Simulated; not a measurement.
ZrN2H5ClF: geometry relaxation (part 1 of 2)

The run: geometry relaxation of ZrN2H5ClF, multiplicity 2. Method and program: UKS PBE0/def2-SVP.

The input holds or restrains some coordinates. It belongs to a series of runs on one base structure; here: pulled along the bonds that form and break, towards end B. Figures and captions count atoms from 1; the log counts them from 0 in places.

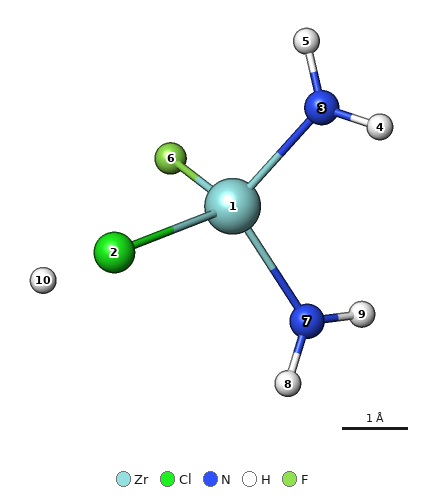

Fig. 1: The starting structure (ball-and-stick view, seen at a tilt; atoms are numbered from 1 in the order of the input). Sticks mark near contacts.

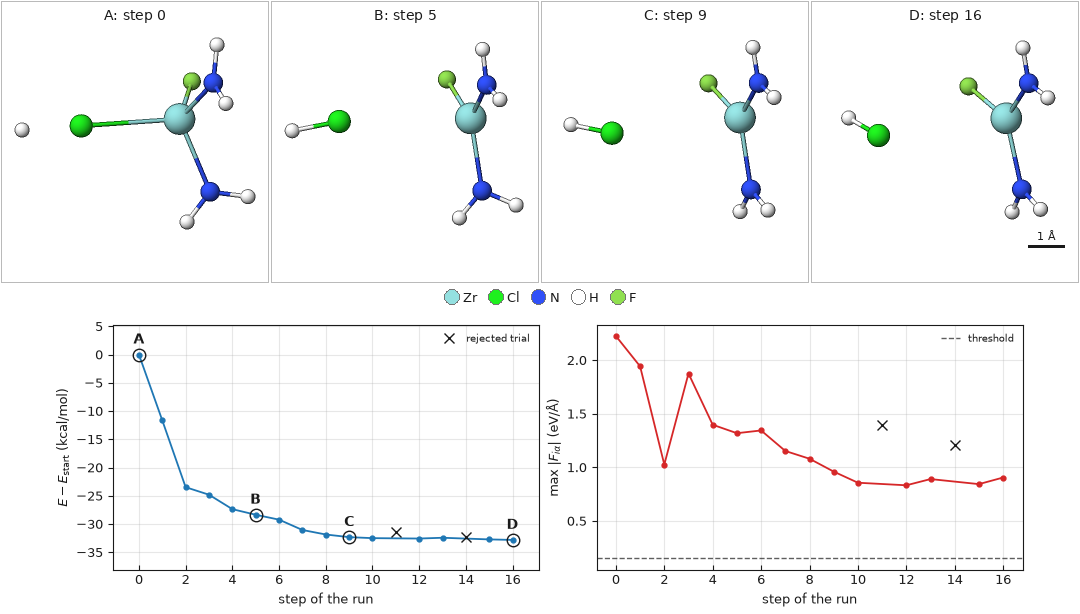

Fig. 2: Frames of the restrained relaxation (ball-and-stick view, seen at a tilt) above the curves, on which the letters mark them (the first geometry is step 0 here and step 1 in the log).

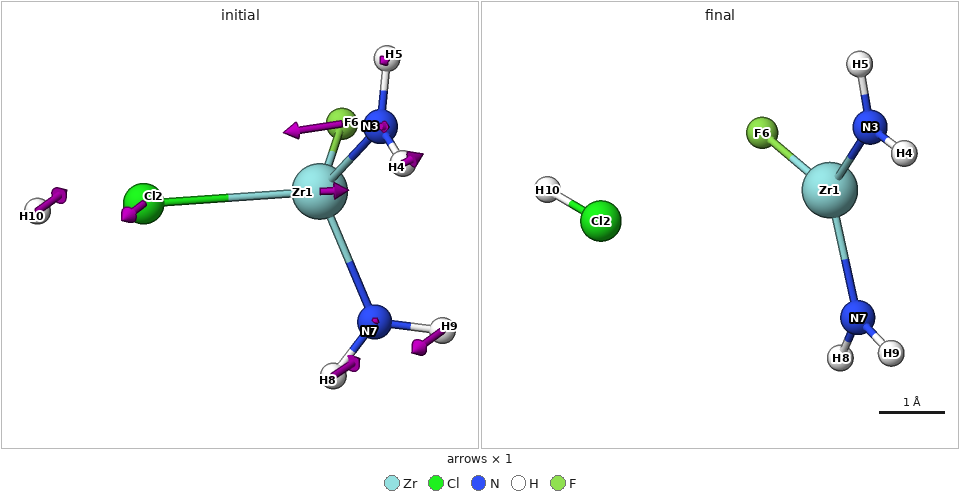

Fig. 3: Before (left) and after (right) the restrained relaxation, at one scale (ball-and-stick view, seen at a tilt). The pink arrows give the displacements, at true length. The largest move after the best rigid fit is that of F6, 0.97 Å. By element the largest moves are F 0.97 Å, H 0.94 Å, Cl 0.69 Å, Zr 0.47 Å, N 0.19 Å. Among the contacts that change: Zr1–Cl2 2.770 → 3.720 Å, Cl2–H10 1.670 → 1.333 Å, Zr1–N3 2.210 → 2.030 Å, Zr1–F6 1.979 → 1.925 Å. Bonds break: Zr1–Cl2 (2.77 → 3.72 Å). Among the angles that change: H4–N3–H5 120.0° → 107.2°, N3–Zr1–F6 109.5° → 121.3°, N3–Zr1–N7 109.5° → 117.4°. The energy falls by 32.8 kcal/mol in 16 geometry steps. The largest force component goes from 2.2 to 0.91 eV/Å. The line search rejected the trial steps at points 11, 14 (counted from 0) and went back. (Atoms are counted from 1 in the order of the input.)

The input and output of the run follow.

## Input
```yaml
crystal:
  periodic: [false, false, false]
  atoms:
    - { symbol: Zr, position_ang: [0.0, 0.0, 0.0] }
    - { symbol: Cl, position_ang: [0.0, 0.0, 2.77] }
    - { symbol: "N", position_ang: [2.084, 0.0, -0.7359] }
    - { symbol: H, position_ang: [2.5823, -0.918, -0.9166] }
    - { symbol: H, position_ang: [2.5853, 0.918, -0.9082] }
    - { symbol: F, position_ang: [-0.9326, 1.6157, -0.6593] }
    - { symbol: "N", position_ang: [-1.0409, -1.8034, -0.7359] }
    - { symbol: H, position_ang: [-1.5759, -2.4197, -0.0595] }
    - { symbol: H, position_ang: [-1.0055, -2.0526, -1.7656] }
    - { symbol: H, position_ang: [0.0, 0.0, 4.44] }
magnetization:
  spin_polarized: true
  initial_magnetization: 1
basis:
  gaussian: { orbitals: def2-SVP }
hamiltonian:
  xc: pbe0
relax:
  f_tol: 0.15
  max_steps: 25
  restrain:
    - { distance: [1, 9], at: 1.37, k: 30.0 }
    - { distance: [0, 1], at: 3.72, k: 30.0 }
```

Run as:
```bash
dft run input.yaml --threads 4 --pin off --max-ram 5120MiB --backend cpu --events-out ev --progress --plain --runs-dir out
```

## What the program printed
```
The last accepted step is kept in [file] (removed where the run ends without a failure and the disk answers)
Engine: dft, x86_64-unknown-linux-gnu
Functional definition: PBE0
  parameter a = 0.25
  parameter kappa = 0.804
  parameter beta = 0.06672455060314922
  exchange = (1 - a)*pbe_x(kappa = kappa, mu = beta*pi^2/3) + a*exact_x
  correlation = pbe_c(beta = beta)
1253 factors; integrals over basis functions are off by at most 4.7e-4 eV
mean field evaluation 1: about -19549.9078 eV, gradient 5.9e1 eV
mean field evaluation 2: about -19403.0210 eV, gradient 1.7e2 eV
mean field evaluation 4: about -19563.3874 eV, gradient 1.2e1 eV
mean field evaluation 8: about -19564.5553 eV, gradient 2.1e-1 eV
mean field evaluation 16: about -19564.6001 eV, gradient 1.4e-3 eV
mean field -19564.60007727 eV, -718.9857914774 hartree, gradient 7.0e-5 eV, S^2 0.764834; 0 other end points of the search recorded, 0 dependent functions left out
the calculation of the forces begins
reference -19564.60014535 eV, -718.9857939794 hartree; 29, 28 occupied and 87, 88 virtual orbitals, 1253 factors
relax step   1: F+E_penalty+E_count = -19564.60007727 eV  Δ(F+E_penalty+E_count) = +0.000e0 eV  max|allowed force component| = 2.225e0 eV/Å  E_restraint = 14.88750000 eV  max|allowed force component, restraints' pulls added| = 3.602e1 eV/Å  Δτ_max = 0.0000 Å  (38 SCF iters, accepted)
  distance Cl 1 - H 9 = 1.6700 Å
  distance Zr 0 - Cl 1 = 2.7700 Å
these checks for a lower state are left out or cut short: starts, cluster_reference, orbital_swaps, neighbouring_geometries, increment
1253 factors; integrals over basis functions are off by at most 7.7e-4 eV
mean field evaluation 32: about -19565.1053 eV, gradient 2.9e-5 eV
mean field -19565.10527518 eV, -719.0043571582 hartree, gradient 2.9e-5 eV, S^2 0.757433; 0 other end points of the search recorded, 0 dependent functions left out
[... from here on the field's lines of each further geometry are left out, up to the last ...]
relax step   2: F+E_penalty+E_count = -19565.10527518 eV  Δ(F+E_penalty+E_count) = -5.052e-1 eV  max|allowed force component| = 1.943e0 eV/Å  E_restraint = 5.04229145 eV  max|allowed force component, restraints' pulls added| = 2.182e1 eV/Å  Δτ_max = 0.1935 Å  (47 SCF iters, accepted)
relax step   3: F+E_penalty+E_count = -19565.61805513 eV  Δ(F+E_penalty+E_count) = -5.128e-1 eV  max|allowed force component| = 1.026e0 eV/Å  E_restraint = 0.66892249 eV  max|allowed force component, restraints' pulls added| = 5.897e0 eV/Å  Δτ_max = 0.1990 Å  (45 SCF iters, accepted)
relax step   4: F+E_penalty+E_count = -19565.67580566 eV  Δ(F+E_penalty+E_count) = -5.775e-2 eV  max|allowed force component| = 1.876e0 eV/Å  E_restraint = 0.00250516 eV  max|allowed force component, restraints' pulls added| = 1.890e0 eV/Å  Δτ_max = 0.1949 Å  (47 SCF iters, accepted)
relax step   5: F+E_penalty+E_count = -19565.78663472 eV  Δ(F+E_penalty+E_count) = -1.108e-1 eV  max|allowed force component| = 1.398e0 eV/Å  E_restraint = 0.00956584 eV  max|allowed force component, restraints' pulls added| = 6.600e-1 eV/Å  Δτ_max = 0.2000 Å  (45 SCF iters, accepted)
relax step   6: F+E_penalty+E_count = -19565.82961633 eV  Δ(F+E_penalty+E_count) = -4.298e-2 eV  max|allowed force component| = 1.319e0 eV/Å  E_restraint = 0.01316508 eV  max|allowed force component, restraints' pulls added| = 5.834e-1 eV/Å  Δτ_max = 0.1961 Å  (43 SCF iters, accepted)
relax step   7: F+E_penalty+E_count = -19565.86727650 eV  Δ(F+E_penalty+E_count) = -3.766e-2 eV  max|allowed force component| = 1.344e0 eV/Å  E_restraint = 0.01205777 eV  max|allowed force component, restraints' pulls added| = 9.698e-1 eV/Å  Δτ_max = 0.1955 Å  (40 SCF iters, accepted)
relax step   8: F+E_penalty+E_count = -19565.94652158 eV  Δ(F+E_penalty+E_count) = -7.925e-2 eV  max|allowed force component| = 1.153e0 eV/Å  E_restraint = 0.01822234 eV  max|allowed force component, restraints' pulls added| = 3.038e-1 eV/Å  Δτ_max = 0.1998 Å  (38 SCF iters, accepted)
relax step   9: F+E_penalty+E_count = -19565.98118471 eV  Δ(F+E_penalty+E_count) = -3.466e-2 eV  max|allowed force component| = 1.081e0 eV/Å  E_restraint = 0.01988565 eV  max|allowed force component, restraints' pulls added| = 1.844e-1 eV/Å  Δτ_max = 0.1998 Å  (37 SCF iters, accepted)
relax step  10: F+E_penalty+E_count = -19566.00141796 eV  Δ(F+E_penalty+E_count) = -2.023e-2 eV  max|allowed force component| = 9.605e-1 eV/Å  E_restraint = 0.02047001 eV  max|allowed force component, restraints' pulls added| = 1.999e-1 eV/Å  Δτ_max = 0.2000 Å  (38 SCF iters, accepted)
relax step  11: F+E_penalty+E_count = -19566.00911206 eV  Δ(F+E_penalty+E_count) = -7.694e-3 eV  max|allowed force component| = 8.567e-1 eV/Å  E_restraint = 0.02411514 eV  max|allowed force component, restraints' pulls added| = 4.468e-2 eV/Å  Δτ_max = 0.0659 Å  (38 SCF iters, accepted)
relax step  12: F+E_penalty+E_count = -19565.96147554 eV  Δ(F+E_penalty+E_count) = +4.764e-2 eV  max|allowed force component| = 1.393e0 eV/Å  E_restraint = 0.00072717 eV  max|allowed force component, restraints' pulls added| = 1.293e0 eV/Å  Δτ_max = 0.1951 Å  (37 SCF iters, rejected (line search))
relax step  13: F+E_penalty+E_count = -19566.01217217 eV  Δ(F+E_penalty+E_count) = -3.060e-3 eV  max|allowed force component| = 8.327e-1 eV/Å  E_restraint = 0.02423597 eV  max|allowed force component, restraints' pulls added| = 8.025e-2 eV/Å  Δτ_max = 0.0968 Å  (37 SCF iters, accepted)
relax step  14: F+E_penalty+E_count = -19566.00617781 eV  Δ(F+E_penalty+E_count) = +5.994e-3 eV  max|allowed force component| = 8.907e-1 eV/Å  E_restraint = 0.01517869 eV  max|allowed force component, restraints' pulls added| = 3.140e-1 eV/Å  Δτ_max = 0.0994 Å  (38 SCF iters, accepted)
relax step  15: F+E_penalty+E_count = -19565.99759745 eV  Δ(F+E_penalty+E_count) = +8.580e-3 eV  max|allowed force component| = 1.205e0 eV/Å  E_restraint = 0.00669883 eV  max|allowed force component, restraints' pulls added| = 7.431e-1 eV/Å  Δτ_max = 0.1427 Å  (38 SCF iters, rejected (line search))
relax step  16: F+E_penalty+E_count = -19566.01886083 eV  Δ(F+E_penalty+E_count) = -1.268e-2 eV  max|allowed force component| = 8.436e-1 eV/Å  E_restraint = 0.02154379 eV  max|allowed force component, restraints' pulls added| = 1.040e-1 eV/Å  Δτ_max = 0.0701 Å  (38 SCF iters, accepted)
the calculation of the forces begins
reference -19566.02287682 eV, -719.0380783965 hartree; 29, 28 occupied and 87, 88 virtual orbitals, 1253 factors
relax step  17: F+E_penalty+E_count = -19566.02281195 eV  Δ(F+E_penalty+E_count) = -3.951e-3 eV  max|allowed force component| = 9.052e-1 eV/Å  E_restraint = 0.02098677 eV  max|allowed force component, restraints' pulls added| = 1.177e-1 eV/Å  Δτ_max = 0.0732 Å  (38 SCF iters, accepted)
  distance Cl 1 - H 9 = 1.3326 Å
  distance Zr 0 - Cl 1 = 3.7203 Å
1253 factors; integrals over basis functions are off by at most 9.1e-4 eV
mean field evaluation 160: about -19566.0228 eV, gradient 1.8e-3 eV
mean field -19566.02281195 eV, -719.0380760124 hartree, gradient 1.3e-5 eV, S^2 0.754125; 3 other end points of the search recorded, 0 dependent functions left out
the calculation of the forces begins
reference -19566.02287682 eV, -719.0380783965 hartree; 29, 28 occupied and 87, 88 virtual orbitals, 1253 factors
Total energy: -19566.02287682 eV, -719.0380783965 hartree
Atom 0 at     0.006809    -0.017392    -0.470035 Å, force     0.005373    -0.002045    -0.012741 eV/Å
Atom 1 at     0.307650    -0.426406     3.215474 Å, force    -0.646132     0.905231     0.649257 eV/Å
Atom 2 at     1.989078     0.025704    -0.904227 Å, force     0.011035    -0.018362    -0.000393 eV/Å
Atom 3 at     2.536518    -0.745927    -1.284454 Å, force    -0.012907     0.018549     0.001694 eV/Å
Atom 4 at     2.623686     0.812621    -0.777765 Å, force     0.000673     0.004275     0.000761 eV/Å
Atom 5 at    -0.881483     1.504544     0.303754 Å, force     0.001956    -0.003324     0.025094 eV/Å
Atom 6 at    -0.979164    -1.763610    -0.780650 Å, force     0.011950    -0.051470    -0.008779 eV/Å
Atom 7 at    -1.961868    -1.947951    -0.583622 Å, force     0.005614     0.000402    -0.003344 eV/Å
Atom 8 at    -0.578440    -2.624867    -1.153009 Å, force    -0.023020     0.047712     0.011870 eV/Å
Atom 9 at    -0.366086     0.523286     3.863533 Å, force     0.645457    -0.900969    -0.663419 eV/Å
Dipole moment:     0.150684    -0.291780     0.147299 e Å
```

## Trajectory as extended XYZ (Å, eV, eV/Å), 17 frames, from step=1 to step=17
```
10
Properties=species:S:1:pos:R:3:forces:R:3 step=1 energy=-19564.60008
Zr    0.0000    0.0000    0.0000    0.3249  -0.9972  -1.4647
Cl    0.0000    0.0000    2.7700    0.0377   0.0590  -1.4850
N     2.0840    0.0000   -0.7359   -2.2254   0.0206   0.8740
H     2.5823   -0.9180   -0.9166   -0.3388   1.9149   0.1037
H     2.5853    0.9180   -0.9082   -0.3212  -1.9041   0.0832
F    -0.9326    1.6157   -0.6593    1.0262  -1.4714   0.7295
N    -1.0409   -1.8034   -0.7359    1.2557   1.8361   0.8946
H    -1.5759   -2.4197   -0.0595    0.7350   0.6360  -1.6389
H    -1.0055   -2.0526   -1.7656   -0.4620  -0.0552   1.8918
H     0.0000    0.0000    4.4400   -0.0321  -0.0386   0.0119
10
Properties=species:S:1:pos:R:3:forces:R:3 step=2 energy=-19565.10528
Zr    0.0064   -0.0157   -0.1928    0.4176  -0.9421  -0.9580
Cl    0.0005    0.0006    2.9565    0.0625   0.0544   1.6240
N     2.0660    0.0001   -0.7302   -1.2091  -0.0453   0.3835
H     2.5783   -0.9008   -0.9154   -0.2471   1.6402   0.0549
H     2.5814    0.9010   -0.9071   -0.2580  -1.6201   0.0901
F    -0.9271    1.6097   -0.6581    0.3539  -0.3589   0.2411
N    -1.0302   -1.7890   -0.7306    0.7072   0.8473   0.3372
H    -1.5684   -2.4125   -0.0735    0.6480   0.6005  -1.3795
H    -1.0097   -2.0529   -1.7487   -0.4278  -0.1366   1.5495
H    -0.0003   -0.0005    4.4290   -0.0470  -0.0395  -1.9428
```

Run time: the PBE0/def2-SVP relaxation behind this (10 atoms in its input) took 2.1 min on 4 threads of Intel Xeon at 2.5 GHz (Skylake/Cascade Lake), with a peak memory of 0.42 GiB. The host was shared, and the program was a development build.
